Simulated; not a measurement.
```json
{"atom": "C", "x (Å)": "3.3804", "y (Å)": "5.0968", "z (Å)": "-0.0494"}
{"atom": "C", "x (Å)": "2.7000", "y (Å)": "4.0764", "z (Å)": "-0.0528"}
{"atom": "C", "x (Å)": "1.9110", "y (Å)": "2.8880", "z (Å)": "-0.0584"}
{"atom": "C", "x (Å)": "2.5800", "y (Å)": "1.6446", "z (Å)": "-0.0610"}
{"atom": "C", "x (Å)": "4.0152", "y (Å)": "1.5155", "z (Å)": "-0.0707"}
{"atom": "C", "x (Å)": "4.2879", "y (Å)": "0.1720", "z (Å)": "-0.0695"}
{"atom": "C", "x (Å)": "3.0165", "y (Å)": "-0.5064", "z (Å)": "-0.0594"}
{"atom": "N", "x (Å)": "1.9796", "y (Å)": "0.4029", "z (Å)": "-0.0656"}
{"atom": "C", "x (Å)": "2.8854", "y (Å)": "-1.9123", "z (Å)": "-0.0548"}
{"atom": "C", "x (Å)": "4.0751", "y (Å)": "-2.6991", "z (Å)": "-0.0436"}
{"atom": "C", "x (Å)": "5.0993", "y (Å)": "-3.3738", "z (Å)": "-0.0339"}
{"atom": "C", "x (Å)": "1.6424", "y (Å)": "-2.5820", "z (Å)": "-0.0599"}
{"atom": "C", "x (Å)": "1.5134", "y (Å)": "-4.0172", "z (Å)": "-0.0713"}
{"atom": "C", "x (Å)": "0.1698", "y (Å)": "-4.2899", "z (Å)": "-0.0720"}
{"atom": "C", "x (Å)": "-0.5087", "y (Å)": "-3.0186", "z (Å)": "-0.0606"}
{"atom": "N", "x (Å)": "0.4007", "y (Å)": "-1.9817", "z (Å)": "-0.0649"}
{"atom": "C", "x (Å)": "-1.9145", "y (Å)": "-2.8866", "z (Å)": "-0.0561"}
{"atom": "C", "x (Å)": "-2.7025", "y (Å)": "-4.0755", "z (Å)": "-0.0480"}
{"atom": "C", "x (Å)": "-3.3799", "y (Å)": "-5.0980", "z (Å)": "-0.0423"}
{"atom": "C", "x (Å)": "-2.5836", "y (Å)": "-1.6431", "z (Å)": "-0.0588"}
{"atom": "C", "x (Å)": "-4.0189", "y (Å)": "-1.5140", "z (Å)": "-0.0675"}
{"atom": "C", "x (Å)": "-4.2917", "y (Å)": "-0.1705", "z (Å)": "-0.0676"}
{"atom": "C", "x (Å)": "-3.0204", "y (Å)": "0.5080", "z (Å)": "-0.0588"}
{"atom": "N", "x (Å)": "-1.9835", "y (Å)": "-0.4014", "z (Å)": "-0.0644"}
{"atom": "C", "x (Å)": "-2.8890", "y (Å)": "1.9139", "z (Å)": "-0.0563"}
{"atom": "C", "x (Å)": "-4.0780", "y (Å)": "2.7020", "z (Å)": "-0.0502"}
{"atom": "C", "x (Å)": "-5.0995", "y (Å)": "3.3807", "z (Å)": "-0.0469"}
{"atom": "C", "x (Å)": "-1.6458", "y (Å)": "2.5833", "z (Å)": "-0.0605"}
{"atom": "C", "x (Å)": "-1.5167", "y (Å)": "4.0186", "z (Å)": "-0.0718"}
{"atom": "C", "x (Å)": "-0.1731", "y (Å)": "4.2913", "z (Å)": "-0.0724"}
{"atom": "C", "x (Å)": "0.5053", "y (Å)": "3.0200", "z (Å)": "-0.0616"}
{"atom": "N", "x (Å)": "-0.4042", "y (Å)": "1.9830", "z (Å)": "-0.0656"}
{"atom": "H", "x (Å)": "3.9807", "y (Å)": "5.9958", "z (Å)": "-0.0425"}
{"atom": "H", "x (Å)": "4.7115", "y (Å)": "2.3601", "z (Å)": "-0.0788"}
{"atom": "H", "x (Å)": "5.2586", "y (Å)": "-0.3340", "z (Å)": "-0.0768"}
{"atom": "H", "x (Å)": "6.0023", "y (Å)": "-3.9680", "z (Å)": "-0.0220"}
{"atom": "H", "x (Å)": "2.3576", "y (Å)": "-4.7141", "z (Å)": "-0.0798"}
{"atom": "H", "x (Å)": "-0.3358", "y (Å)": "-5.2608", "z (Å)": "-0.0807"}
{"atom": "H", "x (Å)": "-3.9770", "y (Å)": "-5.9991", "z (Å)": "-0.0344"}
{"atom": "H", "x (Å)": "-4.7155", "y (Å)": "-2.3584", "z (Å)": "-0.0745"}
{"atom": "H", "x (Å)": "-5.2625", "y (Å)": "0.3352", "z (Å)": "-0.0747"}
{"atom": "H", "x (Å)": "-5.9999", "y (Å)": "3.9790", "z (Å)": "-0.0401"}
{"atom": "H", "x (Å)": "-2.3611", "y (Å)": "4.7152", "z (Å)": "-0.0800"}
{"atom": "H", "x (Å)": "0.3323", "y (Å)": "5.2623", "z (Å)": "-0.0813"}
{"atom": "Mn", "x (Å)": "-0.0018", "y (Å)": "0.0008", "z (Å)": "0.2200"}
{"atom": "Cl", "x (Å)": "-0.0015", "y (Å)": "0.0013", "z (Å)": "2.4930"}
```

Geometry: PBE-D4/def2-SVP; ⟨S²⟩ = 6.05, above the pure value of 6.00; not at a stationary point (largest force 1.9 eV/Å).

All numbers below come from UKS PBE0-D4/def2-TZVP.

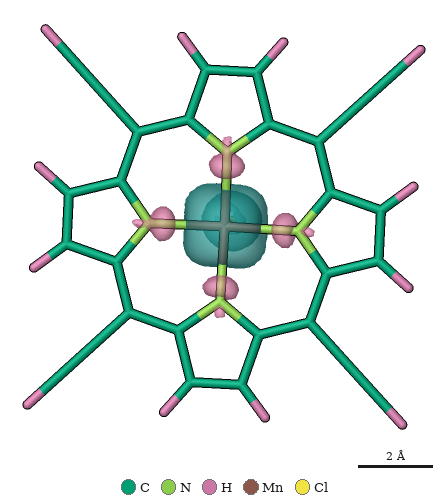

C$_{28}$H$_{12}$ClMnN$_{4}$ (quintet). Isosurfaces of the spin density at +0.03 (teal) and −0.03 e/Å³ (pink), seen across its widest extent.

**Which atoms carry the spin?**

The unpaired spin (4 electrons) lies mostly on Mn45 (about 3.7) and Cl46 (about 0.2), in electrons by Hirshfeld's partition.

Time and hardware: the PBE0-D4/def2-TZVP single point behind this (46 atoms in its input) took 33 s on one NVIDIA H100 GPU, with 4 threads of AMD EPYC 7R13. Launch command: `dft run in.yaml --threads 4 --pin off --events-out ev --progress --plain --max-ram 66560MiB --backend cuda --devices 0, --max-vram 37GiB`. The host and GPU were shared, so the time is rough. The program was a development build.
